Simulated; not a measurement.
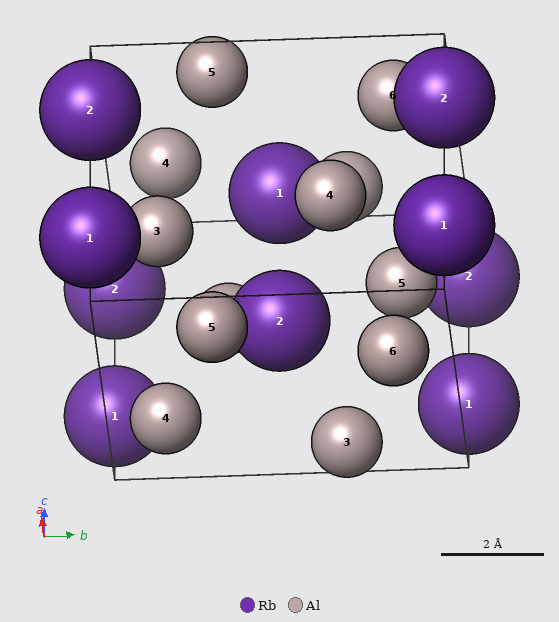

*The input geometry (spheres-only view of the cell 2 times as large as that of the calculation, set on its symmetry axes, seen at an oblique angle; atoms are numbered from 1 in the order of the input).*

## Geometry relaxation, with input and output: RbAl2 (part 1 of 2)

System: RbAl2 (I4/mcm, 6 atoms in the cell).
Method: DFT PBE, scalar-relativistic, plane waves, PAW, no spin polarisation.

The structure was made by swapping elements on the sites of another compound; it need not be a known phase. It belongs to a series of runs on one base structure; here: Cr2B type (I4/mcm, No. 140). Figures and captions count atoms from 1; the log counts them from 0 in places.

Input file
```yaml
crystal:
  lattice:
    - [-3.5116012223, 3.5116012223, 2.9230609211]
    - [3.5116012223, -3.5116012223, 2.9230609211]
    - [3.5116012223, 3.5116012223, -2.9230609211]
  atoms:
    - { symbol: Rb, position: [0.25, 0.25, 0.0] }
    - { symbol: Rb, position: [0.75, 0.75, 0.0] }
    - { symbol: Al, position: [0.667, 0.167, 0.834] }
    - { symbol: Al, position: [0.167, 0.333, 0.5] }
    - { symbol: Al, position: [0.333, 0.833, 0.166] }
    - { symbol: Al, position: [0.833, 0.667, 0.5] }
basis:
  ecutwfc: 420
kpoints:
  mp_grid: { grid: [4, 4, 4] }
hamiltonian:
  xc: pbe
scf:
  occupations: { method: gaussian, width: 0.1 }
  lower_state_search: "off"
output:
  forces: true
  stress: true
  eigenvalues: true
relax:
  adjacent_minimum: "off"
  f_tol: 0.04
  max_steps: 70
  cell: { stress_tol: 0.4 }
```

Machine: 1 thread of Arm Neoverse V1, 112 GiB of memory available, shared host.

Run as:
```bash
dft run input.yaml --threads 1 --pin off --max-ram 2560MiB --backend cpu --events-out ev --progress --plain --runs-dir out
```

Output
```
Engine: dft, aarch64-unknown-linux-gnu
Pseudopotentials: kind: paw
Pseudopotential: Rb, paw, valence charge 9, recommended cutoff 420 eV (normal), Rb.paw
Pseudopotential: Al, paw, valence charge 3, recommended cutoff 420 eV (normal), Al.paw
Functional definition: PBE
  parameter kappa = 0.804
  parameter beta = 0.06672455060314922
  exchange = pbe_x(kappa = kappa, mu = beta*pi^2/3)
  correlation = pbe_c(beta = beta)
Crystal: 6 atoms, lattice volume = 144.181 Å³
Basis set: ecut = 420 eV, 2829 PW (Γ), exchange–correlation on 80×80×80 points (8 copies of the dense FFT grid, shifted against one another)
Bands: 21, of which v1, the nominal top of the filled ones, is band 15 counted from 1 (14 counted from 0)
Symmetry: 16 space group operations
Space group: I4/mcm (ITA 140), of the structure as read, at distance tolerance 5.2e-5 Å
k-points: 13 of 64
Non-local potential: Rb, projectors of the file, l = 0: 3, l = 1: 2, l = 2: 2
Non-local potential: Al, projectors of the file, l = 0: 2, l = 1: 2, l = 2: 1
PAW form: soft (Blöchl's): semilocal exchange-correlation on the pseudo side does not see the compensation charge
PAW one-centre angular grid: Rb, 110 points (default); XC on 64 Gauss nodes
PAW one-centre angular grid: Al, 110 points (default); XC on 64 Gauss nodes
Initial density: superposition of atomic densities (neutral atoms: chi_scale 0, normalization atom), corrected by the library's trained network
Initial wavefunctions: pseudopotential atomic-orbital guess
Functional: x = pbe(κ = 0.804, μ = 0.2195149727645171), c = pbe(β = 0.06672455060314922)
SCF iter   1: F=—  HF=-8676.066956 eV  |F-HF|=—  |Δ(HF+E_count)|=         —  Δρ=4.71e-3  dr2=9.44e-2  ethr=1.77e-3  ⟨swp⟩=8.2  Hψ=1743  notcnv=0
preconditioner: auto → Kerker (q_TF=auto, 2.100 Å⁻¹)  [metal: Δε(μ)=0.072 eV  Ē_g=8.850 eV  σ=0.100 eV  W_gap=0.36  n_scr=16 (ndim 8)  ℏωp=15.8 eV  f_vac=0.000  D(μ)=3.21/eV (n_scr^D=16)]
SCF iter   2: F=—  HF=-8676.050654 eV  |F-HF|=—  |Δ(HF+E_count)|=   1.63e-2  Δρ=3.08e-3  dr2=4.21e-2  ethr=3.15e-4  ⟨swp⟩=1.0  Hψ=377  notcnv=0
SCF iter   3: F=—  HF=-8676.038001 eV  |F-HF|=—  |Δ(HF+E_count)|=   1.27e-2  Δρ=5.18e-4  dr2=3.61e-4  ethr=1.40e-4  ⟨swp⟩=2.0  Hψ=351  notcnv=0  defer=1
SCF iter   4: F=—  HF=-8676.038059 eV  |F-HF|=—  |Δ(HF+E_count)|=   5.79e-5  Δρ=1.12e-4  dr2=2.70e-5  ethr=1.20e-6  ⟨swp⟩=2.2  Hψ=435  notcnv=0  defer=1
SCF iter   5: F=—  HF=-8676.038062 eV  |F-HF|=—  |Δ(HF+E_count)|=   2.85e-6  Δρ=1.71e-5  dr2=4.82e-7  ethr=9.02e-8  ⟨swp⟩=2.5  Hψ=382  notcnv=0  defer=1
SCF iter   6: F=-8676.038062 eV  HF=-8676.038062 eV  |F-HF|=1.92e-9  |Δ(HF+E_count)|=  5.75e-10  Δρ=3.50e-6  dr2=2.31e-8  ethr=3.33e-10  ⟨swp⟩=9.2  Hψ=1573  notcnv=0
SCF 1 converged in 6 iterations: F = -8676.038062 eV  dr2 = 2.31e-8
  greatest PAW one-centre occupation: 0.976 electrons in one spin orbital (limit 2), on the Rb atom at site 1 (counted from 0), in its partial waves of l = 0
relax step   1: F+E_penalty+E_count = -8676.03806170 eV  Δ(F+E_penalty+E_count) = +0.000e0 eV  max|allowed force component| = 9.459e-1 eV/Å  Δτ_max = 0.0000 Å  P = +10.963 GPa  Ω = 144.181 Å³  (6 SCF iters, dr2 threshold 1.00e-7 eV, accepted)
Crystal: 6 atoms, lattice volume = 164.955 Å³
Basis set: ecut = 420 eV, 3195 PW (Γ), exchange–correlation on 80×80×80 points (8 copies of the dense FFT grid, shifted against one another)
Initial density: handed on by an earlier stage of this run
Initial wavefunctions: those handed on with the density
iter 1 solved again at ethr=3.75e-4 eV; its pass at ethr=3.10e-3 eV (dr2=1.12e-1 eV) is discarded
SCF iter   1: F=—  HF=-8678.152501 eV  |F-HF|=—  |Δ(HF+E_count)|=         —  Δρ=5.50e-3  dr2=1.14e-1  ethr=3.75e-4  ⟨swp⟩=1.0  Hψ=1818  notcnv=0
preconditioner: auto → Kerker (q_TF=auto, 2.054 Å⁻¹)  [metal: Δε(μ)=0.085 eV  Ē_g=8.546 eV  σ=0.100 eV  W_gap=0.45  n_scr=16 (ndim 8)  ℏωp=14.7 eV  f_vac=0.000  D(μ)=2.90/eV (n_scr^D=16)]
SCF iter   2: F=—  HF=-8678.134884 eV  |F-HF|=—  |Δ(HF+E_count)|=   1.76e-2  Δρ=3.49e-3  dr2=5.04e-2  ethr=3.75e-4  ⟨swp⟩=1.0  Hψ=273  notcnv=0
preconditioner: auto → none  [insulator: Δε(μ)=0.107 eV  Ē_g=8.540 eV  σ=0.100 eV  W_gap=0.54  n_scr=16 (ndim 8)  ℏωp=14.7 eV  f_vac=0.000  D(μ)=2.77/eV (n_scr^D=16)  ε∞_Penn≈4.0]
SCF iter   3: F=—  HF=-8678.122823 eV  |F-HF|=—  |Δ(HF+E_count)|=   1.21e-2  Δρ=5.74e-4  dr2=1.88e-3  ethr=1.68e-4  ⟨swp⟩=2.0  Hψ=361  notcnv=0
SCF iter   4: F=—  HF=-8678.122342 eV  |F-HF|=—  |Δ(HF+E_count)|=   4.81e-4  Δρ=2.04e-4  dr2=6.78e-5  ethr=6.25e-6  ⟨swp⟩=2.5  Hψ=442  notcnv=0
SCF iter   5: F=—  HF=-8678.122350 eV  |F-HF|=—  |Δ(HF+E_count)|=   8.53e-6  Δρ=3.63e-5  dr2=3.06e-6  ethr=2.26e-7  ⟨swp⟩=2.4  Hψ=465  notcnv=0
SCF iter   6: F=-8678.122351 eV  HF=-8678.122351 eV  |F-HF|=2.44e-8  |Δ(HF+E_count)|=   2.55e-7  Δρ=4.17e-6  dr2=6.43e-8  ethr=2.00e-9  ⟨swp⟩=7.7  Hψ=1416  notcnv=0
SCF 2 converged in 6 iterations: F = -8678.122351 eV  dr2 = 6.43e-8
  greatest PAW one-centre occupation: 0.975 electrons in one spin orbital (limit 2), on the Rb atom at site 1 (counted from 0), in its partial waves of l = 0
relax step   2: F+E_penalty+E_count = -8678.12235057 eV  Δ(F+E_penalty+E_count) = -2.084e0 eV  max|allowed force component| = 9.126e-1 eV/Å  Δτ_max = 0.1978 Å  P = +4.866 GPa  Ω = 164.955 Å³  energy of the carried Pulay correction = -2.159e-3 eV  (6 SCF iters, dr2 threshold 6.00e-7 eV, accepted)
Crystal: 6 atoms, lattice volume = 173.213 Å³
Basis set: ecut = 420 eV, 3363 PW (Γ), exchange–correlation on 80×80×80 points (8 copies of the dense FFT grid, shifted against one another)
iter 1 solved again at ethr=3.55e-4 eV; its pass at ethr=3.10e-3 eV (dr2=1.07e-1 eV) is discarded
SCF iter   1: F=—  HF=-8679.252663 eV  |F-HF|=—  |Δ(HF+E_count)|=         —  Δρ=4.89e-3  dr2=1.15e-1  ethr=3.55e-4  ⟨swp⟩=1.0  Hψ=1815  notcnv=0
preconditioner: auto → Kerker (q_TF=auto, 2.037 Å⁻¹)  [metal: Δε(μ)=0.025 eV  Ē_g=8.532 eV  σ=0.100 eV  W_gap=0.14  n_scr=16 (ndim 8)  ℏωp=14.4 eV  f_vac=0.000  D(μ)=3.23/eV (n_scr^D=16)]
SCF iter   2: F=—  HF=-8679.234861 eV  |F-HF|=—  |Δ(HF+E_count)|=   1.78e-2  Δρ=2.99e-3  dr2=4.59e-2  ethr=3.55e-4  ⟨swp⟩=1.0  Hψ=273  notcnv=0
SCF iter   3: F=—  HF=-8679.223975 eV  |F-HF|=—  |Δ(HF+E_count)|=   1.09e-2  Δρ=4.74e-4  dr2=8.20e-4  ethr=1.53e-4  ⟨swp⟩=2.0  Hψ=348  notcnv=0
SCF iter   4: F=—  HF=-8679.223817 eV  |F-HF|=—  |Δ(HF+E_count)|=   1.58e-4  Δρ=1.02e-4  dr2=5.61e-5  ethr=2.73e-6  ⟨swp⟩=2.2  Hψ=358  notcnv=0
SCF iter   5: F=—  HF=-8679.223816 eV  |F-HF|=—  |Δ(HF+E_count)|=   5.10e-7  Δρ=2.91e-5  dr2=1.86e-6  ethr=1.87e-7  ⟨swp⟩=2.0  Hψ=352  notcnv=0
SCF iter   6: F=-8679.223816 eV  HF=-8679.223816 eV  |F-HF|=7.71e-9  |Δ(HF+E_count)|=   4.05e-7  Δρ=5.25e-6  dr2=5.62e-8  ethr=2.00e-9  ⟨swp⟩=7.6  Hψ=1434  notcnv=0
SCF 3 converged in 6 iterations: F = -8679.223816 eV  dr2 = 5.62e-8
relax step   3: F+E_penalty+E_count = -8679.22381642 eV  Δ(F+E_penalty+E_count) = -1.101e0 eV  max|allowed force component| = 5.591e-1 eV/Å  Δτ_max = 0.1951 Å  P = +3.183 GPa  Ω = 173.213 Å³  energy of the carried Pulay correction = -2.940e-3 eV  (6 SCF iters, dr2 threshold 6.00e-7 eV, accepted)
Crystal: 6 atoms, lattice volume = 190.626 Å³
Basis set: ecut = 420 eV, 3719 PW (Γ), exchange–correlation on 80×80×80 points (8 copies of the dense FFT grid, shifted against one another)
iter 1 solved again at ethr=1.48e-4 eV; its pass at ethr=3.10e-3 eV (dr2=4.45e-2 eV) is discarded
SCF iter   1: F=—  HF=-8679.677852 eV  |F-HF|=—  |Δ(HF+E_count)|=         —  Δρ=3.09e-3  dr2=4.61e-2  ethr=1.48e-4  ⟨swp⟩=1.1  Hψ=1758  notcnv=0
preconditioner: auto → Kerker (q_TF=auto, 2.005 Å⁻¹)  [metal: Δε(μ)=0.077 eV  Ē_g=8.467 eV  σ=0.100 eV  W_gap=0.41  n_scr=18 (ndim 8)  ℏωp=13.7 eV  f_vac=0.000  D(μ)=2.14/eV (n_scr^D=12)]
SCF iter   2: F=—  HF=-8679.669574 eV  |F-HF|=—  |Δ(HF+E_count)|=   8.28e-3  Δρ=1.81e-3  dr2=1.70e-2  ethr=1.48e-4  ⟨swp⟩=1.0  Hψ=273  notcnv=0
SCF iter   3: F=—  HF=-8679.665106 eV  |F-HF|=—  |Δ(HF+E_count)|=   4.47e-3  Δρ=2.84e-4  dr2=2.71e-4  ethr=5.67e-5  ⟨swp⟩=2.0  Hψ=356  notcnv=0
SCF iter   4: F=—  HF=-8679.665019 eV  |F-HF|=—  |Δ(HF+E_count)|=   8.77e-5  Δρ=8.29e-5  dr2=5.14e-5  ethr=9.04e-7  ⟨swp⟩=2.7  Hψ=378  notcnv=0
SCF iter   5: F=—  HF=-8679.665004 eV  |F-HF|=—  |Δ(HF+E_count)|=   1.47e-5  Δρ=2.29e-5  dr2=1.62e-6  ethr=1.71e-7  ⟨swp⟩=2.0  Hψ=348  notcnv=0
SCF iter   6: F=-8679.665004 eV  HF=-8679.665004 eV  |F-HF|=9.86e-9  |Δ(HF+E_count)|=   4.46e-9  Δρ=5.44e-6  dr2=9.41e-8  ethr=2.00e-9  ⟨swp⟩=7.4  Hψ=1365  notcnv=0
SCF 4 converged in 6 iterations: F = -8679.665004 eV  dr2 = 9.41e-8
  greatest PAW one-centre occupation: 0.974 electrons in one spin orbital (limit 2), on the Rb atom at site 1 (counted from 0), in its partial waves of l = 0
relax step   4: F+E_penalty+E_count = -8679.66500380 eV  Δ(F+E_penalty+E_count) = -4.412e-1 eV  max|allowed force component| = 2.889e-1 eV/Å  Δτ_max = 0.0770 Å  P = +1.329 GPa  Ω = 190.626 Å³  energy of the carried Pulay correction = -4.461e-3 eV  (6 SCF iters, dr2 threshold 6.00e-7 eV, accepted)
Crystal: 6 atoms, lattice volume = 205.378 Å³
Basis set: ecut = 420 eV, 4063 PW (Γ), exchange–correlation on 80×80×80 points (8 copies of the dense FFT grid, shifted against one another)
iter 1 solved again at ethr=1.15e-4 eV; its pass at ethr=3.10e-3 eV (dr2=3.44e-2 eV) is discarded
SCF iter   1: F=—  HF=-8679.766195 eV  |F-HF|=—  |Δ(HF+E_count)|=         —  Δρ=2.97e-3  dr2=3.62e-2  ethr=1.15e-4  ⟨swp⟩=1.0  Hψ=1764  notcnv=0
preconditioner: auto → Kerker (q_TF=auto, 1.980 Å⁻¹)  [metal: Δε(μ)=0.097 eV  Ē_g=8.438 eV  σ=0.100 eV  W_gap=0.46  n_scr=18 (ndim 8)  ℏωp=13.2 eV  f_vac=0.000  D(μ)=1.41/eV (n_scr^D=0)]
SCF iter   2: F=—  HF=-8679.759189 eV  |F-HF|=—  |Δ(HF+E_count)|=   7.01e-3  Δρ=1.72e-3  dr2=1.31e-2  ethr=1.15e-4  ⟨swp⟩=1.0  Hψ=273  notcnv=0
SCF iter   3: F=—  HF=-8679.755773 eV  |F-HF|=—  |Δ(HF+E_count)|=   3.42e-3  Δρ=2.34e-4  dr2=2.11e-4  ethr=4.37e-5  ⟨swp⟩=2.0  Hψ=361  notcnv=0
SCF iter   4: F=—  HF=-8679.755959 eV  |F-HF|=—  |Δ(HF+E_count)|=   1.86e-4  Δρ=7.81e-5  dr2=5.23e-5  ethr=7.05e-7  ⟨swp⟩=2.8  Hψ=373  notcnv=0
SCF iter   5: F=—  HF=-8679.755944 eV  |F-HF|=—  |Δ(HF+E_count)|=   1.53e-5  Δρ=2.04e-5  dr2=1.86e-6  ethr=1.74e-7  ⟨swp⟩=2.0  Hψ=354  notcnv=0
SCF iter   6: F=-8679.755944 eV  HF=-8679.755944 eV  |F-HF|=3.99e-8  |Δ(HF+E_count)|=   1.66e-7  Δρ=4.92e-6  dr2=1.27e-7  ethr=2.00e-9  ⟨swp⟩=7.2  Hψ=1381  notcnv=0
SCF 5 converged in 6 iterations: F = -8679.755944 eV  dr2 = 1.27e-7
relax step   5: F+E_penalty+E_count = -8679.75594379 eV  Δ(F+E_penalty+E_count) = -9.094e-2 eV  max|allowed force component| = 3.205e-1 eV/Å  Δτ_max = 0.0879 Å  P = +0.831 GPa  Ω = 205.378 Å³  energy of the carried Pulay correction = -5.634e-3 eV  (6 SCF iters, dr2 threshold 6.00e-7 eV, accepted)
Crystal: 6 atoms, lattice volume = 215.877 Å³
Basis set: ecut = 420 eV, 4191 PW (Γ), exchange–correlation on 80×80×80 points (8 copies of the dense FFT grid, shifted against one another)
iter 1 solved again at ethr=7.14e-5 eV; its pass at ethr=3.10e-3 eV (dr2=2.14e-2 eV) is discarded
SCF iter   1: F=—  HF=-8679.790788 eV  |F-HF|=—  |Δ(HF+E_count)|=         —  Δρ=2.07e-3  dr2=2.11e-2  ethr=7.14e-5  ⟨swp⟩=1.0  Hψ=1681  notcnv=0
preconditioner: auto → Kerker (q_TF=auto, 1.964 Å⁻¹)  [metal: Δε(μ)=0.018 eV  Ē_g=8.261 eV  σ=0.100 eV  W_gap=0.10  n_scr=18 (ndim 8)  ℏωp=12.8 eV  f_vac=0.000  D(μ)=2.33/eV (n_scr^D=12)]
SCF iter   2: F=—  HF=-8679.786189 eV  |F-HF|=—  |Δ(HF+E_count)|=   4.60e-3  Δρ=1.14e-3  dr2=6.89e-3  ethr=7.03e-5  ⟨swp⟩=1.0  Hψ=273  notcnv=0
SCF iter   3: F=—  HF=-8679.784320 eV  |F-HF|=—  |Δ(HF+E_count)|=   1.87e-3  Δρ=1.53e-4  dr2=1.43e-4  ethr=2.30e-5  ⟨swp⟩=2.0  Hψ=352  notcnv=0
SCF iter   4: F=—  HF=-8679.784469 eV  |F-HF|=—  |Δ(HF+E_count)|=   1.49e-4  Δρ=4.61e-5  dr2=1.85e-5  ethr=4.75e-7  ⟨swp⟩=2.2  Hψ=341  notcnv=0
SCF iter   5: F=—  HF=-8679.784465 eV  |F-HF|=—  |Δ(HF+E_count)|=   4.67e-6  Δρ=1.29e-5  dr2=6.04e-7  ethr=6.17e-8  ⟨swp⟩=2.0  Hψ=341  notcnv=0
SCF iter   6: F=-8679.784465 eV  HF=-8679.784465 eV  |F-HF|=7.06e-9  |Δ(HF+E_count)|=   6.35e-8  Δρ=2.83e-6  dr2=2.76e-8  ethr=2.00e-9  ⟨swp⟩=6.0  Hψ=1256  notcnv=0
SCF 6 converged in 6 iterations: F = -8679.784465 eV  dr2 = 2.76e-8
relax step   6: F+E_penalty+E_count = -8679.78446471 eV  Δ(F+E_penalty+E_count) = -2.852e-2 eV  max|allowed force component| = 1.327e-1 eV/Å  Δτ_max = 0.0373 Å  P = -0.457 GPa  Ω = 215.877 Å³  energy of the carried Pulay correction = -6.411e-3 eV  (6 SCF iters, dr2 threshold 6.00e-7 eV, accepted)
Crystal: 6 atoms, lattice volume = 210.222 Å³
Basis set: ecut = 420 eV, 4079 PW (Γ), exchange–correlation on 80×80×80 points (8 copies of the dense FFT grid, shifted against one another)
iter 1 solved again at ethr=8.11e-6 eV; its pass at ethr=3.10e-3 eV (dr2=2.43e-3 eV) is discarded
SCF iter   1: F=—  HF=-8679.799798 eV  |F-HF|=—  |Δ(HF+E_count)|=         —  Δρ=6.91e-4  dr2=2.36e-3  ethr=8.11e-6  ⟨swp⟩=2.2  Hψ=1880  notcnv=0
preconditioner: auto → Kerker (q_TF=auto, 1.972 Å⁻¹)  [metal: Δε(μ)=0.050 eV  Ē_g=8.415 eV  σ=0.100 eV  W_gap=0.26  n_scr=18 (ndim 8)  ℏωp=13.1 eV  f_vac=0.000  D(μ)=1.87/eV (n_scr^D=12)]
SCF iter   2: F=—  HF=-8679.799376 eV  |F-HF|=—  |Δ(HF+E_count)|=   4.22e-4  Δρ=3.91e-4  dr2=8.35e-4  ethr=7.87e-6  ⟨swp⟩=1.0  Hψ=273  notcnv=0
SCF iter   3: F=—  HF=-8679.799172 eV  |F-HF|=—  |Δ(HF+E_count)|=   2.04e-4  Δρ=7.67e-5  dr2=5.25e-5  ethr=2.78e-6  ⟨swp⟩=2.1  Hψ=327  notcnv=0
SCF iter   4: F=—  HF=-8679.799392 eV  |F-HF|=—  |Δ(HF+E_count)|=   2.20e-4  Δρ=2.85e-5  dr2=3.56e-6  ethr=1.75e-7  ⟨swp⟩=2.0  Hψ=340  notcnv=0
SCF iter   5: F=-8679.799390 eV  HF=-8679.799390 eV  |F-HF|=8.95e-8  |Δ(HF+E_count)|=   1.36e-6  Δρ=5.81e-6  dr2=2.06e-7  ethr=2.00e-9  ⟨swp⟩=7.0  Hψ=1344  notcnv=0
SCF 7 converged in 5 iterations: F = -8679.799390 eV  dr2 = 2.06e-7
```

The PBE cell relaxation behind this (6 atoms in its input) took 25 s (wall time) on one thread of Arm Neoverse V1. The machine was shared, so the time is rough. The program was a development build.
